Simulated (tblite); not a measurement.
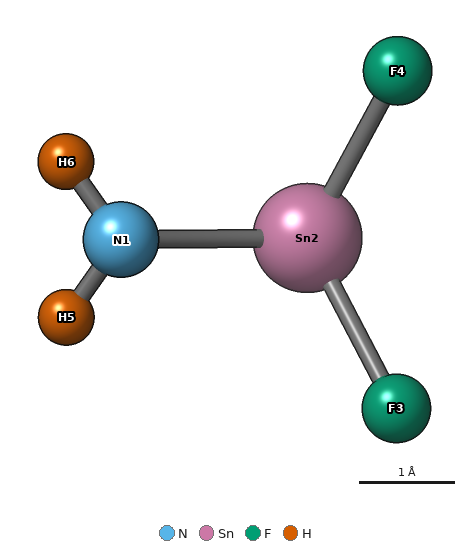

**Figure 1.** The structure as given in the input (ball-and-stick view, seen on its broad side; atoms are numbered from 1 in the order of the input). Sticks mark near contacts.

Polarizability calculation of SnNH$_{2}$F$_{2}$

SnNH$_{2}$F$_{2}$, multiplicity 2, computed with GFN1-xTB, U-SCC (tblite 0.8.0).

The geometry comes from this level: GFN2-xTB.

The input (script.py):
```python
import json
import numpy as np
from tblite.interface import Calculator
from tblite.library import ffi
from tblite.interface import symbols_to_numbers

symbols = list(map(str, np.loadtxt("start.xyz", skiprows=2, usecols=0, dtype=str, ndmin=1)))
numbers = np.array(symbols_to_numbers(symbols))
positions = np.loadtxt("start.xyz", skiprows=2, usecols=(1, 2, 3), ndmin=2) / 0.5291772

def dipole(field):
    xtb = Calculator("GFN1-xTB", numbers, positions, charge=0, uhf=1)
    xtb.set("verbosity", 0)
    xtb.set("accuracy", 0.01)
    xtb.add("spin-polarization", 1.0)
    xtb.add("electric-field", ffi.new("double[3]", list(field)))
    return xtb.singlepoint()

F = 0.001  # field step, atomic units
sp = dipole([0.0, 0.0, 0.0])
alpha = np.array([(dipole(F * v).get('dipole') - dipole(-F * v).get('dipole')) / (2 * F) for v in np.eye(3)])
print(f"E = {sp.get('energy'):.8f} Eh")
print("polarizability tensor (bohr^3)")
for row in alpha:
    print("".join(f"{v:12.4f}" for v in row))
w = np.linalg.eigvalsh((alpha + alpha.T) / 2)
print("principal values", np.round(w, 3), " isotropic %.3f" % w.mean())
out = {k: np.asarray(sp.get(k)).tolist() for k in ("energy", "gradient", "charges", "dipole", "orbital-energies", "orbital-occupations")}
out.update(symbols=symbols, positions=(positions * 0.529177210903).tolist(), alpha=alpha.tolist())
json.dump(out, open("results.json", "w"))
```

File start.xyz:
```
6

N     -0.211730     1.096820    -0.300210
Sn    -0.171400    -0.993110     0.464930
F      1.589390    -1.049950     1.663810
F     -0.015310    -2.173410    -1.302510
H     -0.220340     1.815690     0.419470
H     -0.970600     1.303960    -0.945480
```

Run on 1 thread of Intel Xeon @ 2.70GHz, 189 GiB of memory available, shared host.

Launched with:
```bash
python script.py
```

What the program printed:
```
E = -17.08459532 Eh
polarizability tensor (bohr^3)
     37.7187    -10.8551     14.3690
    -10.8547     82.3565     -3.7258
     14.3677     -3.7244     50.3229
principal values [27.383 56.717 86.298]  isotropic 56.799
```

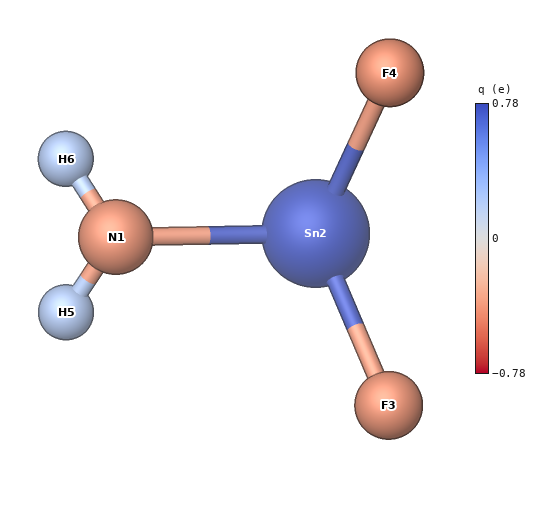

**Figure 2.** Mulliken charges, as the colour of each atom (ball-and-stick view, seen on its broad side; atoms are numbered from 1 in the order of the input). By element: N −0.40, Sn +0.75, F −0.39 and H +0.22 e.

Key numbers:

| quantity | value |
| --- | --- |
| outcome | converged |
| total energy | −17.084595 hartree |
| basis functions | 25 |
| largest force | 1.410 eV/Å |
| dipole moment | 8.21 D |
| peak memory | 0.067 GiB |

Timing: the tblite run behind this (6 atoms in its input) took 0.33 s (wall time) on one thread of Intel Xeon at 2.7 GHz. The machine was shared with other jobs.
